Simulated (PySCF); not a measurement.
Excited-state calculation of SiNH$_{4}$ (charge −1) (part 1 of 2)

System: SiNH$_{4}$, charge −1.
Method: CASSCF/def2-SVPD, RHF (PySCF 2.14.0).

The run did not end well. The geometry is that of the parent species in another charge or spin state. The geometry comes from this level: PBE0-D4/def2-TZVP.

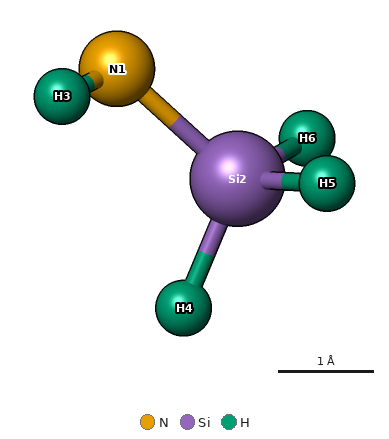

Fig. 1: The input geometry (ball-and-stick view, seen at a tilt; atoms are numbered from 1 in the order of the input).

**Input file (job.py)**
```python
import numpy
from pyscf import gto, scf, mcscf
from pyscf import df

mol = gto.M(
    atom='''
N      0.592100    -0.835200     0.909500
Si    -0.203700     0.347600    -0.110000
H      0.922800    -1.640700     0.372700
H     -1.310600    -0.282300    -0.885500
H      0.789500     0.911800    -1.068900
H     -0.748100     1.434800     0.736200
''',
    max_memory=1860,
    verbose=4,
    spin=0,
    basis='def2-svpd',
    charge=-1,
)

mf = scf.RHF(mol)
mf = mf.density_fit(auxbasis=df.aug_etb(mol, beta=2.0))
mf.kernel()
if not mf.converged:
    mf = mf.newton().run(mf.mo_coeff, mf.mo_occ)

uhf = scf.addons.convert_to_uhf(mf)
uhf.kernel(uhf.make_rdm1(uhf.stability()[0], uhf.mo_occ))
noons, natorbs = mcscf.addons.make_natural_orbitals(uhf)
print('natural occupations', numpy.round(noons[:40], 4))
cas = mcscf.CASSCF(mf, 7, 6)
cas.fix_spin_(ss=0.0)
cas = cas.state_average_([1 / 3] * 3)
cas.kernel(natorbs)
states = list(cas.e_states)
e_tot = states[0]
print('Final energy', e_tot)

roots = (numpy.array(states[1:]) - states[0]) * 27.211386
print('state  energy (Eh)  excitation (eV)')
for i, e in enumerate(states):
    print('%3d %16.8f %9.4f' % (i, e, (e - states[0]) * 27.211386))
```

Run on 1 thread of Arm Neoverse V1, 24 GiB of memory available, shared host.

Launched with:
```bash
OMP_NUM_THREADS=1 python job.py
```

**Output**
```
PySCF version 2.14.0

[INPUT] num. atoms = 6
[INPUT] num. electrons = 26
[INPUT] charge = -1
[INPUT] spin (= nelec alpha-beta = 2S) = 0
[INPUT] symmetry False subgroup None
[INPUT] Mole.unit = angstrom
[INPUT] Symbol           X                Y                Z      unit          X                Y                Z       unit  Magmom
[INPUT]  1 N      0.592100000000  -0.835200000000   0.909500000000 AA    1.118906838355  -1.578299259237   1.718705910292 Bohr   0.0
[INPUT]  2 Si    -0.203700000000   0.347600000000  -0.110000000000 AA   -0.384937211574   0.656868800899  -0.207869873702 Bohr   0.0
[INPUT]  3 H      0.922800000000  -1.640700000000   0.372700000000 AA    1.743839267749  -3.100473652574   0.704300926625 Bohr   0.0
[INPUT]  4 H     -1.310600000000  -0.282300000000  -0.885500000000 AA   -2.476675058855  -0.533469684965  -1.673352483302 Bohr   0.0
[INPUT]  5 H      0.789500000000   0.911800000000  -1.068900000000 AA    1.491938775344   1.723052280378  -2.019928254548 Bohr   0.0
[INPUT]  6 H     -0.748100000000   1.434800000000   0.736200000000 AA   -1.413704113787   2.711379043526   1.391216372905 Bohr   0.0

nuclear repulsion = 56.6744251402679
number of shells = 34
number of NR pGTOs = 112
number of NR cGTOs = 76
basis = def2-svpd
ecp = {}
ETB for Si: l = 0, exps = 0.093669556564 * 2^n , n = 0..17
ETB for Si: l = 1, exps = 0.1369301315234329 * 2^n , n = 0..13
ETB for Si: l = 2, exps = 0.11783524782125698 * 2^n , n = 0..11
ETB for Si: l = 3, exps = 0.17225656418301294 * 2^n , n = 0..6
ETB for Si: l = 4, exps = 0.148235415416 * 2^n , n = 0..2
ETB for H: l = 0, exps = 0.24389924 * 2^n , n = 0..6
ETB for H: l = 1, exps = 0.2389401959980665 * 2^n , n = 0..4
ETB for H: l = 2, exps = 0.234081981 * 2^n , n = 0..2
ETB for N: l = 0, exps = 0.192342483058 * 2^n , n = 0..14
ETB for N: l = 1, exps = 0.29061155568143127 * 2^n , n = 0..10
ETB for N: l = 2, exps = 0.25344343114942985 * 2^n , n = 0..8
ETB for N: l = 3, exps = 0.38292939049437985 * 2^n , n = 0..4
ETB for N: l = 4, exps = 0.33395416224 * 2^n , n = 0..2

******** <class 'pyscf.df.df_jk.DFRHF'> ********
method = DFRHF
initial guess = minao
damping factor = 0
level_shift factor = 0
DIIS = <class 'pyscf.scf.diis.CDIIS'>
diis_start_cycle = 1
diis_space = 8
diis_damp = 0
SCF conv_tol = 1e-09
SCF conv_tol_grad = None
SCF max_cycles = 50
direct_scf = False
Set gradient conv threshold to 3.16228e-05
Initial guess from minao.
******** <class 'pyscf.df.df.DF'> ********
auxbasis = {'Si': [[0, [np.float64(12277.456117956608), 1]], [0, [np.float64(6138.728058978304), 1]], [0, [np.float64(3069.364029489152), 1]], [0, [np.float64(1534.682014744576), 1]], [0, [np.float64(767.341007372288), 1]], [0, [np.float64(383.670503686144), 1]], [0, [np.float64(191.835251843072), 1]], [0, [np.float64(95.917625921536), 1]], [0, [np.float64(47.958812960768), 1]], [0, [np.float64(23.979406480384), 1]], [0, [np.float64(11.989703240192), 1]], [0, [np.float64(5.994851620096), 1]], [0, [np.float64(2.997425810048), 1]], [0, [np.float64(1.498712905024), 1]], [0, [np.float64(0.749356452512), 1]], [0, [np.float64(0.374678226256), 1]], [0, [np.float64(0.187339113128), 1]], [0, [np.float64(0.093669556564), 1]], [1, [np.float64(1121.7316374399622), 1]], [1, [np.float64(560.8658187199811), 1]], [1, [np.float64(280.43290935999056), 1]], [1, [np.float64(140.21645467999528), 1]], [1, [np.float64(70.10822733999764), 1]], [1, [np.float64(35.05411366999882), 1]], [1, [np.float64(17.52705683499941), 1]], [1, [np.float64(8.763528417499705), 1]], [1, [np.float64(4.3817642087498525), 1]], [1, [np.float64(2.1908821043749263), 1]], [1, [np.float64(1.0954410521874631), 1]], [1, [np.float64(0.5477205260937316), 1]], [1, [np.float64(0.2738602630468658), 1]], [1, [np.float64(0.1369301315234329), 1]], [2, [np.float64(241.3265875379343), 1]], [2, [np.float64(120.66329376896715), 1]], [2, [np.float64(60.331646884483575), 1]], [2, [np.float64(30.165823442241788), 1]], [2, [np.float64(15.082911721120894), 1]], [2, [np.float64(7.541455860560447), 1]], [2, [np.float64(3.7707279302802235), 1]], [2, [np.float64(1.8853639651401117), 1]], [2, [np.float64(0.9426819825700559), 1]], [2, [np.float64(0.47134099128502793), 1]], [2, [np.float64(0.23567049564251397), 1]], [2, [np.float64(0.11783524782125698), 1]], [3, [np.float64(11.024420107712828), 1]], [3, [np.float64(5.512210053856414), 1]], [3, [np.float64(2.756105026928207), 1]], [3, [np.float64(1.3780525134641035), 1]], [3, [np.float64(0.6890262567320518), 1]], [3, [np.float64(0.3445131283660259), 1]], [3, [np.float64(0.17225656418301294), 1]], [4, [np.float64(0.592941661664), 1]], [4, [np.float64(0.296470830832), 1]], [4, [np.float64(0.148235415416), 1]]], 'H': [[0, [np.float64(15.60955136), 1]], [0, [np.float64(7.80477568), 1]], [0, [np.float64(3.90238784), 1]], [0, [np.float64(1.95119392), 1]], [0, [np.float64(0.97559696), 1]], [0, [np.float64(0.48779848), 1]], [0, [np.float64(0.24389924), 1]], [1, [np.float64(3.823043135969064), 1]], [1, [np.float64(1.911521567984532), 1]], [1, [np.float64(0.955760783992266), 1]], [1, [np.float64(0.477880391996133), 1]], [1, [np.float64(0.2389401959980665), 1]], [2, [np.float64(0.936327924), 1]], [2, [np.float64(0.468163962), 1]], [2, [np.float64(0.234081981), 1]]], 'N': [[0, [np.float64(3151.339242422272), 1]], [0, [np.float64(1575.669621211136), 1]], [0, [np.float64(787.834810605568), 1]], [0, [np.float64(393.917405302784), 1]], [0, [np.float64(196.958702651392), 1]], [0, [np.float64(98.479351325696), 1]], [0, [np.float64(49.239675662848), 1]], [0, [np.float64(24.619837831424), 1]], [0, [np.float64(12.309918915712), 1]], [0, [np.float64(6.154959457856), 1]], [0, [np.float64(3.077479728928), 1]], [0, [np.float64(1.538739864464), 1]], [0, [np.float64(0.769369932232), 1]], [0, [np.float64(0.384684966116), 1]], [0, [np.float64(0.192342483058), 1]], [1, [np.float64(297.5862330177856), 1]], [1, [np.float64(148.7931165088928), 1]], [1, [np.float64(74.3965582544464), 1]], [1, [np.float64(37.1982791272232), 1]], [1, [np.float64(18.5991395636116), 1]], [1, [np.float64(9.2995697818058), 1]], [1, [np.float64(4.6497848909029), 1]], [1, [np.float64(2.32489244545145), 1]], [1, [np.float64(1.162446222725725), 1]], [1, [np.float64(0.5812231113628625), 1]], [1, [np.float64(0.29061155568143127), 1]], [2, [np.float64(64.88151837425404), 1]], [2, [np.float64(32.44075918712702), 1]], [2, [np.float64(16.22037959356351), 1]], [2, [np.float64(8.110189796781755), 1]], [2, [np.float64(4.055094898390878), 1]], [2, [np.float64(2.027547449195439), 1]], [2, [np.float64(1.0137737245977194), 1]], [2, [np.float64(0.5068868622988597), 1]], [2, [np.float64(0.25344343114942985), 1]], [3, [np.float64(6.126870247910078), 1]], [3, [np.float64(3.063435123955039), 1]], [3, [np.float64(1.5317175619775194), 1]], [3, [np.float64(0.7658587809887597), 1]], [3, [np.float64(0.38292939049437985), 1]], [4, [np.float64(1.33581664896), 1]], [4, [np.float64(0.66790832448), 1]], [4, [np.float64(0.33395416224), 1]]]}
init E= -345.14898688616
  HOMO = -0.244355557966244  LUMO = 0.0669395445253662  gap/eV = 8.47077
cycle= 1 E= -345.452049663416  delta_E= -0.303  |g|= 0.535  |ddm|=  2.3
  HOMO = 0.0378299774745425  LUMO = 0.236949504693224  gap/eV = 5.41832
cycle= 2 E= -345.491481057442  delta_E= -0.0394  |g|= 0.434  |ddm|= 2.24
  HOMO = -0.0853685025041688  LUMO = 0.241004960847525  gap/eV = 8.88107
cycle= 3 E= -345.537986407308  delta_E= -0.0465  |g|= 0.0366  |ddm|= 0.963
  HOMO = -0.0892891192827072  LUMO = 0.242257467319121  gap/eV = 9.02184
cycle= 4 E= -345.538754957803  delta_E= -0.000769  |g|= 0.00659  |ddm|= 0.206
  HOMO = -0.0880863873087065  LUMO = 0.242120358975208  gap/eV = 8.98538
cycle= 5 E= -345.538794735753  delta_E= -3.98e-05  |g|= 0.00212  |ddm|= 0.0472
  HOMO = -0.0874935558517365  LUMO = 0.242015604002144  gap/eV = 8.96640
cycle= 6 E= -345.538800126938  delta_E= -5.39e-06  |g|= 0.000823  |ddm|= 0.015
  HOMO = -0.0873399004455573  LUMO = 0.242016501059905  gap/eV = 8.96224
cycle= 7 E= -345.538801065928  delta_E= -9.39e-07  |g|= 0.000237  |ddm|= 0.00555
  HOMO = -0.0873329880330873  LUMO = 0.242005995246782  gap/eV = 8.96177
cycle= 8 E= -345.538801132277  delta_E= -6.63e-08  |g|= 5.33e-05  |ddm|= 0.00146
  HOMO = -0.0873107926087364  LUMO = 0.242006912679178  gap/eV = 8.96119
cycle= 9 E= -345.538801135251  delta_E= -2.97e-09  |g|= 1.67e-05  |ddm|= 0.000587
  HOMO = -0.0873079966566745  LUMO = 0.242007006190562  gap/eV = 8.96112
cycle= 10 E= -345.53880113555  delta_E= -2.99e-10  |g|= 3.96e-06  |ddm|= 0.000264
  HOMO = -0.087308031548849  LUMO = 0.242007094153185  gap/eV = 8.96112
Extra cycle  E= -345.538801135565  delta_E= -1.5e-11  |g|= 1.96e-06  |ddm|= 4.81e-05
converged SCF energy = -345.538801135565
uhf_internal: lowest eigs of H = [0.33563051 0.38082415 0.43200075]
<class 'pyscf.df.df_jk.DFUHF'> wavefunction is stable in the internal stability analysis

******** <class 'pyscf.df.df_jk.DFUHF'> ********
method = DFUHF
initial guess = minao
damping factor = 0
level_shift factor = 0
DIIS = <class 'pyscf.scf.diis.CDIIS'>
diis_start_cycle = 1
diis_space = 8
diis_damp = 0
SCF conv_tol = 1e-09
SCF conv_tol_grad = None
SCF max_cycles = 50
direct_scf = False
number electrons alpha = 13  beta = 13
Set gradient conv threshold to 3.16228e-05
init E= -345.538801135565
  alpha nocc = 13  HOMO = -0.0873077687130506  LUMO = 0.24200713401742
  beta  nocc = 13  HOMO = -0.0873077687130506  LUMO = 0.24200713401742
  HOMO = -0.0873077687131  LUMO = 0.242007134017  gap/eV = 8.96111
cycle= 1 E= -345.53880113557  delta_E= -4.72e-12  |g|= 7.08e-07  |ddm|= 1.62e-05
  alpha nocc = 13  HOMO = -0.0873077475873529  LUMO = 0.242007149988016
  beta  nocc = 13  HOMO = -0.0873077475873529  LUMO = 0.242007149988016
  HOMO = -0.0873077475874  LUMO = 0.242007149988  gap/eV = 8.96111
```

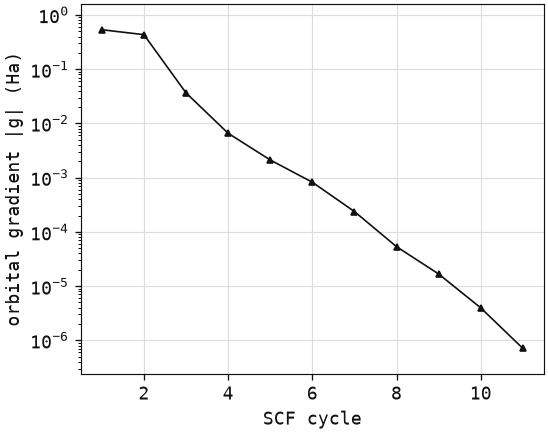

Fig. 2: Convergence of the self-consistent field: orbital gradient |g| against the SCF cycle. All cycles printed in the log are drawn one after another.

```
Extra cycle  E= -345.538801135571  delta_E= -1.36e-12  |g|= 3.73e-07  |ddm|= 8.79e-06
converged SCF energy = -345.538801135571  <S^2> = -4.9737992e-14  2S+1 = 1
natural occupations [2. 2. 2. 2. 2. 2. 2. 2. 2. 2. 2. 2. 2. 0. 0. 0. 0. 0. 0. 0. 0. 0. 0. 0.
 0. 0. 0. 0. 0. 0. 0. 0. 0. 0. 0. 0. 0. 0. 0. 0.]
```

Timing: the PySCF run behind this (6 atoms in its input) lasted 2.9 min of wall time on one thread of Arm Neoverse V1. The machine was shared with other jobs.
